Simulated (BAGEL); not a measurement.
**C3H4O2 (SMILES C1=COCO1) at B3LYP/6-31G(d) (density fitting with qzvpp-jkfit, spherical functions)**

What is the energy change on altering one bond length of C3H4O2 at B3LYP/6-31G* (density fitting with qzvpp-jkfit, spherical functions)? 

The calculation is run with BAGEL 1.2.2.

1 further run of the same task is left out (set aside as unsound or not needed).

## Step 1: The structure to begin with

C3H4O2 has 9 atoms, charge 0, and is taken as a singlet. SMILES: `C1=COCO1`. Geometry: relaxed at PBE0-D4/def2-TZVP.

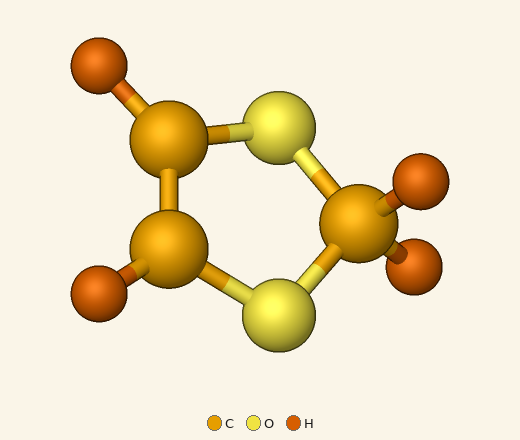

Viewed from a chosen angle; carbon amber, oxygen yellow, hydrogen orange.

## Step 2: The energy at B3LYP/6-31G(d) (density fitting with qzvpp-jkfit, spherical functions)

File input.json:

```json
{ "bagel": [

{
  "title": "molecule",
  "basis": "6-31gs.json",
  "df_basis": "qzvpp-jkfit",
  "angstrom": true,
  "geometry": [
    { "atom": "C", "xyz": [       0.196500,       1.125100,      -0.040700 ] },
    { "atom": "C", "xyz": [       0.734400,       0.232800,      -0.857600 ] },
    { "atom": "O", "xyz": [       0.135900,      -0.994400,      -0.680300 ] },
    { "atom": "C", "xyz": [      -0.567100,      -0.847500,       0.538200 ] },
    { "atom": "O", "xyz": [      -0.787500,       0.537500,       0.722200 ] },
    { "atom": "H", "xyz": [       0.359300,       2.182100,       0.079200 ] },
    { "atom": "H", "xyz": [       1.482600,       0.319000,      -1.626200 ] },
    { "atom": "H", "xyz": [      -1.521100,      -1.372100,       0.483200 ] },
    { "atom": "H", "xyz": [       0.055600,      -1.229000,       1.364900 ] }
  ]
},

{
  "title": "ks",
  "xc_func": "b3lyp"
},

{
  "title": "print",
  "file": "orbitals.molden",
  "orbitals": true
}

]}
```

The basis set 6-31G* is read from a file made from the Basis Set Exchange's data (not shown).

Started as:

```console
$ BAGEL_NUM_THREADS=1 BAGEL input.json > input.out
```

Output:

```text
* using 1 threads per process

  ===============================================================
  ===============================================================

  *** Geometry ***

  { "atom" : "C", "xyz" : [      0.371331,      2.126131,     -0.076912 ] },
  { "atom" : "C", "xyz" : [      1.387815,      0.439928,     -1.620629 ] },
  { "atom" : "O", "xyz" : [      0.256814,     -1.879144,     -1.285581 ] },
  { "atom" : "C", "xyz" : [     -1.071664,     -1.601543,      1.017051 ] },
  { "atom" : "O", "xyz" : [     -1.488159,      1.015728,      1.364760 ] },
  { "atom" : "H", "xyz" : [      0.678979,      4.123571,      0.149666 ] },
  { "atom" : "H", "xyz" : [      2.801708,      0.602823,     -3.073073 ] },
  { "atom" : "H", "xyz" : [     -2.874462,     -2.592893,      0.913116 ] },
  { "atom" : "H", "xyz" : [      0.105069,     -2.322473,      2.579287 ] },

  Number of auxiliary basis functions:      451

  Since a DF basis is specified, we compute 2- and 3-index integrals:
    o Being stored without compression. Storage requirement is 0.022 GB

  Number of basis functions:       78
  Number of electrons      :       38

    * METHOD: MOLECULE                             0.21

  *** Kohn-Sham DFT ***

    * Removing 18411 points whose weight is below 1.00e-10
    * Grid points: 115743

  === Nuclear Repulsion ===
   179.2240500758

       - DIIS with orbital gradients will be used.

  === KS iteration (b3lyp / 6-31gs.json) ===
      0       -235.16423547          0.16183453           0.32
      1       -214.54514227          0.18476751           0.30
      2       -224.77653335          0.20985449           0.30
      3       -260.22216959          0.12294194           0.31
      4       -262.97096763          0.10697963           0.31
      5       -266.16244301          0.04812916           0.31
      6       -266.65886670          0.03373281           0.31
      7       -267.09295915          0.00565209           0.31
      8       -267.09656276          0.00488642           0.32
      9       -267.10544024          0.00043759           0.32
     10       -267.10550890          0.00012481           0.32
     11       -267.10551055          0.00010531           0.32
     12       -267.10551504          0.00002655           0.32
     13       -267.10551533          0.00000336           0.32
     14       -267.10551533          0.00000122           0.32
     15       -267.10551533          0.00000043           0.32
     16       -267.10551533          0.00000011           0.32
     17       -267.10551533          0.00000004           0.32
     18       -267.10551533          0.00000001           0.31
    * SCF iteration converged.

    * Permanent dipole moment:
           (   -0.258012,    -0.139985,    -0.017083) a.u.

    * METHOD: KS                                   6.60

    * METHOD: PRINT                                0.02

  ===============================================================
```

It took 7.2 s on 1 thread of Arm Neoverse V1, shared host; peak memory 0.42 GiB.

## Step 3: The distorted shape, same level

File input.json:

```json
{ "bagel" : [

{
  "title" : "molecule",
  "basis" : "6-31gs.json",
  "df_basis" : "qzvpp-jkfit",
  "angstrom" : true,
  "geometry" : [
    { "atom" : "C", "xyz" : [    0.115107,    0.596645,   -0.100645 ] },
    { "atom" : "C", "xyz" : [    0.653007,   -0.295655,   -0.917545 ] },
    { "atom" : "O", "xyz" : [    0.054507,   -1.522855,   -0.740245 ] },
    { "atom" : "C", "xyz" : [   -0.648493,   -1.375955,    0.478255 ] },
    { "atom" : "O", "xyz" : [   -0.868893,    0.009045,    0.662255 ] },
    { "atom" : "H", "xyz" : [    0.359300,    2.182100,    0.079200 ] },
    { "atom" : "H", "xyz" : [    1.401207,   -0.209455,   -1.686145 ] },
    { "atom" : "H", "xyz" : [   -1.602493,   -1.900555,    0.423255 ] },
    { "atom" : "H", "xyz" : [   -0.025793,   -1.757455,    1.304955 ] }
  ]
},
{ "title" : "ks", "xc_func" : "b3lyp" },
{ "title" : "print", "file" : "orbitals.molden", "orbitals" : true }

]}
```

The basis set 6-31G* is read from a file made from the Basis Set Exchange's data (not shown).

Started as:

```console
$ BAGEL_NUM_THREADS=1 BAGEL input.json > input.out
```

Output:

```text
* using 1 threads per process

  ===============================================================
  ===============================================================

  *** Geometry ***

  { "atom" : "C", "xyz" : [      0.217521,      1.127496,     -0.190191 ] },
  { "atom" : "C", "xyz" : [      1.234004,     -0.558707,     -1.733909 ] },
  { "atom" : "O", "xyz" : [      0.103003,     -2.877779,     -1.398860 ] },
  { "atom" : "C", "xyz" : [     -1.225474,     -2.600178,      0.903771 ] },
  { "atom" : "O", "xyz" : [     -1.641970,      0.017093,      1.251481 ] },
  { "atom" : "H", "xyz" : [      0.678979,      4.123571,      0.149666 ] },
  { "atom" : "H", "xyz" : [      2.647897,     -0.395813,     -3.186352 ] },
  { "atom" : "H", "xyz" : [     -3.028273,     -3.591528,      0.799836 ] },
  { "atom" : "H", "xyz" : [     -0.048742,     -3.321109,      2.466008 ] },

  Number of auxiliary basis functions:      451

  Since a DF basis is specified, we compute 2- and 3-index integrals:
    o Being stored without compression. Storage requirement is 0.022 GB

  Number of basis functions:       78
  Number of electrons      :       38

    * METHOD: MOLECULE                             0.20

  *** Kohn-Sham DFT ***

    * Removing 17838 points whose weight is below 1.00e-10
    * Grid points: 116316

  === Nuclear Repulsion ===
   177.2426647409

       - DIIS with orbital gradients will be used.

  === KS iteration (b3lyp / 6-31gs.json) ===
      0       -235.38328889          0.16113741           0.32
      1       -213.56224022          0.17972270           0.31
      2       -225.65582708          0.20913289           0.30
      3       -258.83948372          0.12391461           0.30
      4       -258.60886803          0.12010943           0.30
      5       -265.39278134          0.06143752           0.30
      6       -265.33802797          0.06608824           0.31
      7       -265.10300191          0.05932147           0.30
      8       -266.81074847          0.02103243           0.30
      9       -267.00603811          0.00617434           0.30
     10       -267.01553713          0.00440128           0.30
     11       -267.02298980          0.00115069           0.30
     12       -267.02333913          0.00067553           0.30
     13       -267.02351573          0.00009064           0.30
     14       -267.02351850          0.00003085           0.30
     15       -267.02351891          0.00000420           0.30
     16       -267.02351892          0.00000344           0.30
     17       -267.02351892          0.00000180           0.30
     18       -267.02351892          0.00000093           0.30
     19       -267.02351892          0.00000023           0.30
     20       -267.02351892          0.00000012           0.30
     21       -267.02351892          0.00000003           0.30
     22       -267.02351892          0.00000001           0.30
    * SCF iteration converged.

    * Permanent dipole moment:
           (   -0.226751,    -0.045211,    -0.029314) a.u.

    * METHOD: KS                                   7.61

    * METHOD: PRINT                                0.02

  ===============================================================
```

It took 8.1 s on 1 thread of Arm Neoverse V1, shared host; peak memory 0.42 GiB.

## Step 4: Summary of results

At B3LYP/6-31G* (density fitting with qzvpp-jkfit, spherical functions):

| quantity | value |
| --- | --- |
| first shape: total energy | -267.10552 Eh |
| first shape: dipole moment | 0.75 D |
| first shape: HOMO energy | -5.34 eV |
| first shape: LUMO energy | 1.07 eV |
| first shape: HOMO–LUMO gap | 6.41 eV |
| distorted shape: total energy | -267.02352 Eh |
| distorted shape: dipole moment | 0.59 D |
| distorted shape: HOMO energy | -5.43 eV |
| distorted shape: LUMO energy | -0.78 eV |
| distorted shape: HOMO–LUMO gap | 4.65 eV |
| energy change with the C1–H6 bond stretched from 1.076 to 1.614 Å | 2.231 eV |

In words: With the C1–H6 bond stretched from 1.076 to 1.614 Å the energy rises by 2.23 eV (215 kJ/mol). The first shape isn't relaxed at this level, so the change isn't measured from a minimum.
